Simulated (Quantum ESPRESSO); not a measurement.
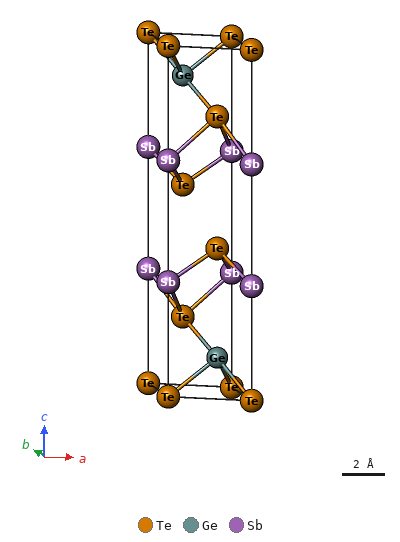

**Figure 1.** The structure (ball-and-stick view of the cell of the calculation, seen slightly off an axis). An atom can appear more than once, as a periodic image. Near neighbours in the periodic cell (some may lie outside the picture): Te has 6 Ge at 3.05 Å; Ge has 6 Te at 2.99 to 3.05 Å; Te has 3 Ge at 2.99 Å and 3 Sb at 3.20 Å; Sb has 6 Te at 2.90 to 3.20 Å; Te has 3 Sb at 2.90 Å.

# Run report: Ge₂Sb₂Te₅, relaxation of cell and atoms (part 1 of 3)

Ge₂Sb₂Te₅ (P-3m1, 9 atoms in the cell), computed with Kohn-Sham DFT of a periodic cell, LDA, PseudoDojo 0.4.1 SR LDA standard, no spin polarisation (Quantum ESPRESSO 7.5).

The structure was built on a prototype by a generator; it need not be a known phase.

### Input file
```
&CONTROL
  calculation = 'vc-relax'
  prefix = 'pwscf'
  outdir = './tmp'
  pseudo_dir = './pseudo'
  tprnfor = .true.
  tstress = .true.
  disk_io = 'low'
  nstep = 40
  forc_conv_thr = 0.0004
  etot_conv_thr = 1d-05
/
&SYSTEM
  ibrav = 0
  nat = 9
  ntyp = 3
  ecutwfc = 84
  nbnd = 87
  occupations = 'smearing'
  smearing = 'gaussian'
  degauss = 0.00367493
/
&ELECTRONS
  conv_thr = 1.8d-09
  electron_maxstep = 120
  mixing_beta = 0.5
/
&IONS
  ion_dynamics = 'bfgs'
/
&CELL
  cell_dynamics = 'bfgs'
  press = 0
  press_conv_thr = 0.3
/
ATOMIC_SPECIES
Te   127.6000 Te.upf
Ge    72.6300 Ge.upf
Sb   121.7600 Sb.upf
CELL_PARAMETERS angstrom
   4.2250000000    0.0000000000    0.0000000000
  -2.1125000000    3.6589573310    0.0000000000
   0.0000000000    0.0000000000   17.2400000000
ATOMIC_POSITIONS crystal
Te     0.0000000000    0.0000000000    0.0000000000
Ge     0.6666666667    0.3333333333    0.1061000000
Ge     0.3333333333    0.6666666667    0.8939000000
Te     0.3333333333    0.6666666667    0.2065000000
Te     0.6666666667    0.3333333333    0.7935000000
Sb     0.0000000000    0.0000000000    0.3265000000
Sb     0.0000000000    0.0000000000    0.6735000000
Te     0.6666666667    0.3333333333    0.4173000000
Te     0.3333333333    0.6666666667    0.5827000000
K_POINTS automatic
9 9 2 0 0 0
```

Hardware: 4 threads of Intel Xeon (Granite Rapids), 64 GiB of memory available, shared host.

Launched with:
```bash
OMP_NUM_THREADS=1 mpirun -n 4 pw.x -nk 2 -in pw.in > pw.out
```

### Log
```
This program is part of the open-source Quantum ESPRESSO suite
     for quantum simulation of materials; please cite
         "P. Giannozzi et al., J. Phys.:Condens. Matter 21 395502 (2009);
         "P. Giannozzi et al., J. Phys.:Condens. Matter 29 465901 (2017);
         "P. Giannozzi et al., J. Chem. Phys. 152 154105 (2020);
          URL
     in publications or presentations arising from this work. More details at

     Message from routine setup:
     using ibrav=0 with symmetry is DISCOURAGED, use correct ibrav instead

     K-points division:     npool     =       2
     Subspace diagonalization in iterative solution of the eigenvalue problem:
     a serial algorithm will be used

     --------------------
     sticks:   dense  smooth     PW     G-vecs:    dense   smooth      PW
     Min         741     741    210                93491    93491   13894
     Max         742     742    211                93510    93510   13903
     Sum        1483    1483    421               187001   187001   27797

     Using Slab Decomposition

     bravais-lattice index     =            0
     lattice parameter (alat)  =       7.9841  a.u.
     unit-cell volume          =    1798.5310 (a.u.)^3
     number of atoms/cell      =            9
     number of atomic types    =            3
     number of electrons       =       138.00
     number of Kohn-Sham states=           87
     kinetic-energy cutoff     =      84.0000  Ry
     charge density cutoff     =     336.0000  Ry
     scf convergence threshold =      1.8E-09
     mixing beta               =       0.5000
     number of iterations used =            8  plain     mixing
     energy convergence thresh.=      1.0E-05
     force convergence thresh. =      4.0E-04
     press convergence thresh. =      3.0E-01
     Exchange-correlation= SLA  PW   NOGX NOGC
                           (   1   4   0   0   0   0   0)
     nstep                     =           40

     celldm(1)=   7.984093  celldm(2)=   0.000000  celldm(3)=   0.000000
     celldm(4)=   0.000000  celldm(5)=   0.000000  celldm(6)=   0.000000

     crystal axes: (cart. coord. in units of alat)
               a(1) = (   1.000000   0.000000   0.000000 )
               a(2) = (  -0.500000   0.866025   0.000000 )
               a(3) = (   0.000000   0.000000   4.080473 )

     reciprocal axes: (cart. coord. in units 2 pi/alat)
               b(1) = (  1.000000  0.577350 -0.000000 )
               b(2) = (  0.000000  1.154701  0.000000 )
               b(3) = (  0.000000 -0.000000  0.245070 )

     PseudoPot. # 1 for Te read from file:
     Te.upf
     Pseudo is Norm-conserving + core correction, Zval = 16.0
     Generated using ONCVPSP code by D. R. Hamann
     Using radial grid of 1278 points,  6 beta functions with:
                l(1) =   0
                l(2) =   0
                l(3) =   1
                l(4) =   1
                l(5) =   2
                l(6) =   2

     PseudoPot. # 2 for Ge read from file:
     Ge.upf
     Pseudo is Norm-conserving + core correction, Zval = 14.0
     Generated using ONCVPSP code by D. R. Hamann
     Using radial grid of 1524 points,  6 beta functions with:
                l(1) =   0
                l(2) =   0
                l(3) =   1
                l(4) =   1
                l(5) =   2
                l(6) =   2

     PseudoPot. # 3 for Sb read from file:
     Sb.upf
     Pseudo is Norm-conserving + core correction, Zval = 15.0
     Generated using ONCVPSP code by D. R. Hamann
     Using radial grid of 1416 points,  6 beta functions with:
                l(1) =   0
                l(2) =   0
                l(3) =   1
                l(4) =   1
                l(5) =   2
                l(6) =   2

     atomic species   valence    mass     pseudopotential
     Te               16.00   127.60000     Te( 1.00)
     Ge               14.00    72.63000     Ge( 1.00)
     Sb               15.00   121.76000     Sb( 1.00)

     12 Sym. Ops., with inversion, found

   Cartesian axes

     site n.     atom                  positions (alat units)
         1        Te     tau(   1) = (   0.0000000   0.0000000   0.0000000  )
         2        Ge     tau(   2) = (   0.5000000   0.2886751   0.4329382  )
         3        Ge     tau(   3) = (  -0.0000000   0.5773503   3.6475351  )
         4        Te     tau(   4) = (  -0.0000000   0.5773503   0.8426178  )
         5        Te     tau(   5) = (   0.5000000   0.2886751   3.2378556  )
         6        Sb     tau(   6) = (   0.0000000   0.0000000   1.3322746  )
         7        Sb     tau(   7) = (   0.0000000   0.0000000   2.7481988  )
         8        Te     tau(   8) = (   0.5000000   0.2886751   1.7027815  )
         9        Te     tau(   9) = (  -0.0000000   0.5773503   2.3776918  )

     number of k points=    24  Gaussian smearing, width (Ry)=  0.0037
                       cart. coord. in units 2pi/alat
        k(    1) = (   0.0000000   0.0000000   0.0000000), wk =   0.0123457
        k(    2) = (   0.0000000   0.0000000  -0.1225348), wk =   0.0123457
        k(    3) = (   0.0000000   0.1283001   0.0000000), wk =   0.0740741
        k(    4) = (   0.0000000   0.1283001  -0.1225348), wk =   0.0740741
        k(    5) = (   0.0000000   0.2566001   0.0000000), wk =   0.0740741
        k(    6) = (   0.0000000   0.2566001  -0.1225348), wk =   0.0740741
        k(    7) = (   0.0000000   0.3849002   0.0000000), wk =   0.0740741
        k(    8) = (   0.0000000   0.3849002  -0.1225348), wk =   0.0740741
        k(    9) = (   0.0000000   0.5132002   0.0000000), wk =   0.0740741
        k(   10) = (   0.0000000   0.5132002  -0.1225348), wk =   0.0740741
        k(   11) = (   0.1111111   0.1924501   0.0000000), wk =   0.0740741
        k(   12) = (   0.1111111   0.1924501  -0.1225348), wk =   0.0740741
        k(   13) = (   0.1111111   0.3207501   0.0000000), wk =   0.1481481
        k(   14) = (   0.1111111   0.3207501  -0.1225348), wk =   0.1481481
        k(   15) = (   0.1111111   0.4490502   0.0000000), wk =   0.1481481
        k(   16) = (   0.1111111   0.4490502  -0.1225348), wk =   0.1481481
        k(   17) = (   0.1111111   0.5773503   0.0000000), wk =   0.0740741
        k(   18) = (   0.1111111   0.5773503  -0.1225348), wk =   0.0740741
        k(   19) = (   0.2222222   0.3849002   0.0000000), wk =   0.0740741
        k(   20) = (   0.2222222   0.3849002  -0.1225348), wk =   0.0740741
        k(   21) = (   0.2222222   0.5132002   0.0000000), wk =   0.1481481
        k(   22) = (   0.2222222   0.5132002  -0.1225348), wk =   0.1481481
        k(   23) = (   0.3333333   0.5773503   0.0000000), wk =   0.0246914
        k(   24) = (   0.3333333   0.5773503  -0.1225348), wk =   0.0246914

     Dense  grid:   187001 G-vectors     FFT dimensions: (  48,  48, 192)

     Initial potential from superposition of free atoms

     starting charge     137.9969, renormalised to     138.0000
     Starting wfcs are   81 randomized atomic wfcs +    6 random wfcs

     Self-consistent Calculation

     iteration #  1     ecut=    84.00 Ry     beta= 0.50
     Davidson diagonalization with overlap
     ethr =  1.00E-02,  avg # of iterations =  5.5

     Threshold (ethr) on eigenvalues was too large:
     Diagonalizing with lowered threshold

     Davidson diagonalization with overlap
     ethr =  1.90E-04,  avg # of iterations =  6.2

     total energy              =   -1766.11614394 Ry
     estimated scf accuracy    <       0.25974915 Ry

     iteration #  2     ecut=    84.00 Ry     beta= 0.50
     Davidson diagonalization with overlap
     ethr =  1.88E-04,  avg # of iterations =  8.4

     total energy              =   -1764.94416414 Ry
     estimated scf accuracy    <      31.20793604 Ry

     iteration #  3     ecut=    84.00 Ry     beta= 0.50
     Davidson diagonalization with overlap
     ethr =  1.88E-04,  avg # of iterations =  7.1

     total energy              =   -1766.26001793 Ry
     estimated scf accuracy    <       0.14189003 Ry

     iteration #  4     ecut=    84.00 Ry     beta= 0.50
     Davidson diagonalization with overlap
     ethr =  1.03E-04,  avg # of iterations =  1.6

     total energy              =   -1766.26264840 Ry
     estimated scf accuracy    <       0.02163135 Ry

     iteration #  5     ecut=    84.00 Ry     beta= 0.50
     Davidson diagonalization with overlap
     ethr =  1.57E-05,  avg # of iterations =  4.0

     total energy              =   -1766.26338118 Ry
     estimated scf accuracy    <       0.00976297 Ry

     iteration #  6     ecut=    84.00 Ry     beta= 0.50
     Davidson diagonalization with overlap
     ethr =  7.07E-06,  avg # of iterations =  4.7

     total energy              =   -1766.26426337 Ry
     estimated scf accuracy    <       0.00018096 Ry

     iteration #  7     ecut=    84.00 Ry     beta= 0.50
     Davidson diagonalization with overlap
     ethr =  1.31E-07,  avg # of iterations =  4.6

     total energy              =   -1766.26429599 Ry
     estimated scf accuracy    <       0.00003892 Ry

     iteration #  8     ecut=    84.00 Ry     beta= 0.50
     Davidson diagonalization with overlap
     ethr =  2.82E-08,  avg # of iterations =  2.0

     total energy              =   -1766.26429920 Ry
     estimated scf accuracy    <       0.00000119 Ry

     iteration #  9     ecut=    84.00 Ry     beta= 0.50
     Davidson diagonalization with overlap
     ethr =  8.62E-10,  avg # of iterations =  5.0

     total energy              =   -1766.26429964 Ry
     estimated scf accuracy    <       0.00000017 Ry

     iteration # 10     ecut=    84.00 Ry     beta= 0.50
     Davidson diagonalization with overlap
     ethr =  1.26E-10,  avg # of iterations =  1.8

     total energy              =   -1766.26429966 Ry
     estimated scf accuracy    <       0.00000002 Ry

[... 164 further cycles ...]
     iteration #  3     ecut=    84.00 Ry     beta= 0.50
     Davidson diagonalization with overlap
     ethr =  1.01E-04,  avg # of iterations =  7.6

     total energy              =   -1766.27366681 Ry
     estimated scf accuracy    <       0.15397425 Ry

     iteration #  4     ecut=    84.00 Ry     beta= 0.50
     Davidson diagonalization with overlap
     ethr =  1.01E-04,  avg # of iterations =  2.0

     total energy              =   -1766.28285118 Ry
     estimated scf accuracy    <       0.02375613 Ry

     iteration #  5     ecut=    84.00 Ry     beta= 0.50
     Davidson diagonalization with overlap
     ethr =  1.72E-05,  avg # of iterations =  3.0

     total energy              =   -1766.28514147 Ry
     estimated scf accuracy    <       0.00245771 Ry

     iteration #  6     ecut=    84.00 Ry     beta= 0.50
     Davidson diagonalization with overlap
     ethr =  1.78E-06,  avg # of iterations =  5.9

     total energy              =   -1766.28552296 Ry
     estimated scf accuracy    <       0.00011199 Ry

     iteration #  7     ecut=    84.00 Ry     beta= 0.50
     Davidson diagonalization with overlap
     ethr =  8.12E-08,  avg # of iterations =  2.0

     total energy              =   -1766.28552950 Ry
     estimated scf accuracy    <       0.00001987 Ry

     iteration #  8     ecut=    84.00 Ry     beta= 0.50
     Davidson diagonalization with overlap
     ethr =  1.44E-08,  avg # of iterations =  1.8

     total energy              =   -1766.28553108 Ry
     estimated scf accuracy    <       0.00000049 Ry

     iteration #  9     ecut=    84.00 Ry     beta= 0.50
     Davidson diagonalization with overlap
     ethr =  3.58E-10,  avg # of iterations =  4.4

     total energy              =   -1766.28553126 Ry
     estimated scf accuracy    <       0.00000003 Ry

     iteration # 10     ecut=    84.00 Ry     beta= 0.50
     Davidson diagonalization with overlap
     ethr =  2.17E-11,  avg # of iterations =  2.0

     total energy              =   -1766.28553126 Ry
     estimated scf accuracy    <          3.5E-09 Ry

     iteration # 11     ecut=    84.00 Ry     beta= 0.50
     Davidson diagonalization with overlap
     ethr =  2.57E-12,  avg # of iterations =  2.0

     total energy              =   -1766.28553126 Ry
     estimated scf accuracy    <          2.7E-10 Ry

     iteration # 12     ecut=    84.00 Ry     beta= 0.50
     Davidson diagonalization with overlap
     ethr =  1.94E-13,  avg # of iterations =  2.2

     End of self-consistent calculation

          k = 0.0000 0.0000 0.0000 ( 22405 PWs)   bands (ev):

   -26.6972 -26.6972 -26.6906 -26.6906 -26.6891 -26.6870 -26.6870 -26.6870
   -26.6859 -26.6859 -26.5350 -26.5350 -26.5333 -26.5333 -26.5333 -26.5333
   -26.5174 -26.5174 -26.5174 -26.5174 -26.4849 -26.4849 -26.4792 -26.4792
   -26.4772 -19.1651 -19.1651 -19.1651 -19.1651 -19.1595 -19.1594 -19.1586
   -19.1586 -19.1586 -19.1586 -14.6178 -14.6178 -14.6162 -14.6162 -14.6110
   -14.6110 -14.6107 -14.6105 -14.6095 -14.6095  -3.2650  -2.9297  -2.7097
    -1.7301  -1.4735   1.4621   1.5549   3.4484   4.5908   7.5633   8.2573
     8.2573   8.3717   8.3717   8.4044   8.5942   8.5942   8.7301   8.7301
     9.0544   9.0544   9.3273   9.6179  10.5250  10.5747  10.5747  10.6829
    11.3543  11.3543  11.5035  11.8646  11.8646  12.1058  13.1934  13.3027
    13.3027  15.1174  15.2487  15.7525  15.7525  15.9034  15.9034

          k =-0.0000-0.0000-0.1267 ( 22424 PWs)   bands (ev):

   -26.6972 -26.6972 -26.6906 -26.6906 -26.6891 -26.6870 -26.6870 -26.6870
   -26.6859 -26.6859 -26.5350 -26.5350 -26.5333 -26.5333 -26.5333 -26.5333
   -26.5174 -26.5174 -26.5174 -26.5174 -26.4849 -26.4849 -26.4792 -26.4792
   -26.4772 -19.1651 -19.1651 -19.1651 -19.1651 -19.1595 -19.1594 -19.1586
   -19.1586 -19.1586 -19.1586 -14.6178 -14.6178 -14.6162 -14.6162 -14.6110
   -14.6110 -14.6107 -14.6105 -14.6095 -14.6095  -3.1689  -3.1473  -2.4180
    -2.1073  -1.2181   0.9961   2.2543   2.9949   4.8224   7.3613   8.2619
     8.2619   8.3702   8.3702   8.5433   8.5433   8.7440   8.8978   8.8978
     8.9170   8.9170   9.0339   9.7551  10.3191  10.8221  10.8221  10.9420
    10.9420  11.0462  11.2295  12.1361  12.1361  12.1846  13.1905  13.1905
    13.2135  15.0894  15.2785  15.5959  15.5959  15.7231  16.3288

          k = 0.0000 0.1291-0.0000 ( 22372 PWs)   bands (ev):

   -26.6971 -26.6971 -26.6907 -26.6903 -26.6888 -26.6876 -26.6871 -26.6870
   -26.6857 -26.6855 -26.5349 -26.5349 -26.5334 -26.5334 -26.5333 -26.5333
   -26.5174 -26.5174 -26.5171 -26.5171 -26.4849 -26.4847 -26.4793 -26.4791
   -26.4770 -19.1655 -19.1655 -19.1645 -19.1645 -19.1591 -19.1591 -19.1588
   -19.1588 -19.1586 -19.1586 -14.6182 -14.6176 -14.6165 -14.6160 -14.6112
   -14.6109 -14.6105 -14.6102 -14.6096 -14.6094  -3.1471  -2.8147  -2.5999
    -1.6405  -1.3970   1.5012   1.5669   3.2599   4.3062   6.9812   7.3053
     7.5694   7.8688   7.8777   7.9236   8.1152   8.4469   8.6984   8.7331
     9.2078   9.2515   9.3132   9.6355  10.2015  10.9713  10.9806  11.1806
    11.2431  11.5439  11.9161  12.3461  12.3509  12.5859  13.3828  13.3916
    13.6962  14.6648  15.0899  15.3431  15.8276  15.8363  15.9285

          k = 0.0000 0.1291-0.1267 ( 22356 PWs)   bands (ev):

   -26.6971 -26.6971 -26.6906 -26.6903 -26.6888 -26.6876 -26.6871 -26.6870
   -26.6857 -26.6855 -26.5349 -26.5349 -26.5334 -26.5334 -26.5333 -26.5333
   -26.5174 -26.5174 -26.5171 -26.5171 -26.4849 -26.4847 -26.4793 -26.4791
   -26.4770 -19.1655 -19.1655 -19.1645 -19.1645 -19.1591 -19.1591 -19.1588
   -19.1588 -19.1586 -19.1586 -14.6182 -14.6176 -14.6165 -14.6160 -14.6112
   -14.6109 -14.6105 -14.6102 -14.6096 -14.6094  -3.0527  -3.0298  -2.3102
    -2.0115  -1.1514   1.0632   2.1912   2.9213   4.4268   6.9835   7.3342
     7.4726   7.8178   7.9686   8.0689   8.2354   8.2499   8.4522   8.9183
     9.1000   9.1015   9.5128   9.9569   9.9727  10.7853  10.9617  11.2120
    11.5556  11.6619  11.7645  12.0678  12.2941  12.7321  13.3954  13.4881
    13.6415  14.7692  15.0873  15.2663  15.4255  15.9286  16.1912

          k = 0.0000 0.2582-0.0000 ( 22364 PWs)   bands (ev):

   -26.6969 -26.6967 -26.6909 -26.6894 -26.6886 -26.6879 -26.6873 -26.6871
   -26.6854 -26.6850 -26.5346 -26.5346 -26.5336 -26.5336 -26.5333 -26.5333
   -26.5173 -26.5173 -26.5165 -26.5165 -26.4850 -26.4842 -26.4794 -26.4790
   -26.4766 -19.1664 -19.1664 -19.1632 -19.1632 -19.1598 -19.1598 -19.1583
   -19.1583 -19.1579 -19.1579 -14.6193 -14.6174 -14.6172 -14.6155 -14.6115
   -14.6105 -14.6104 -14.6098 -14.6092 -14.6091  -2.8008  -2.4792  -2.2825
    -1.3987  -1.1940   1.4476   1.6193   2.7070   3.5615   5.9299   6.0337
     6.7177   7.2221   7.2577   7.4641   7.5792   7.8780   7.9691   8.4630
     8.5571   8.8565   9.1964   9.8961  10.0089  10.9974  11.1895  11.2997
    11.9997  12.1189  12.5485  12.7590  12.9839  13.5262  13.7882  13.9147
    13.9745  14.5619  14.8334  15.5381  15.9951  16.1998  16.5743

          k = 0.0000 0.2582-0.1267 ( 22378 PWs)   bands (ev):

   -26.6969 -26.6967 -26.6909 -26.6894 -26.6886 -26.6879 -26.6873 -26.6871
   -26.6854 -26.6850 -26.5346 -26.5346 -26.5336 -26.5336 -26.5333 -26.5333
   -26.5173 -26.5173 -26.5165 -26.5165 -26.4850 -26.4842 -26.4794 -26.4790
   -26.4766 -19.1664 -19.1664 -19.1632 -19.1632 -19.1598 -19.1598 -19.1583
   -19.1583 -19.1579 -19.1579 -14.6193 -14.6174 -14.6172 -14.6155 -14.6115
   -14.6105 -14.6104 -14.6098 -14.6092 -14.6091  -2.7128  -2.6846  -2.0021
    -1.7432  -0.9846   1.2058   1.8991   2.6460   3.5513   5.8004   6.3914
     6.5395   7.0047   7.2408   7.4212   7.7146   7.9169   7.9898   8.5563
     8.6616   9.0681   9.1577   9.3365   9.9861  11.2937  11.3088  11.5061
    11.9006  12.0203  12.2151  12.8269  12.8415  13.6656  13.9084  13.9526
    14.0341  14.6889  14.8171  15.3278  15.5593  16.1990  16.6385

          k = 0.0000 0.3873-0.0000 ( 22352 PWs)   bands (ev):
```

The LDA cell relaxation behind this (9 atoms in its input) took 52 min of wall time on 4 MPI ranks of Intel Xeon 6975P-C (Granite Rapids). The machine was shared, so the time is rough.
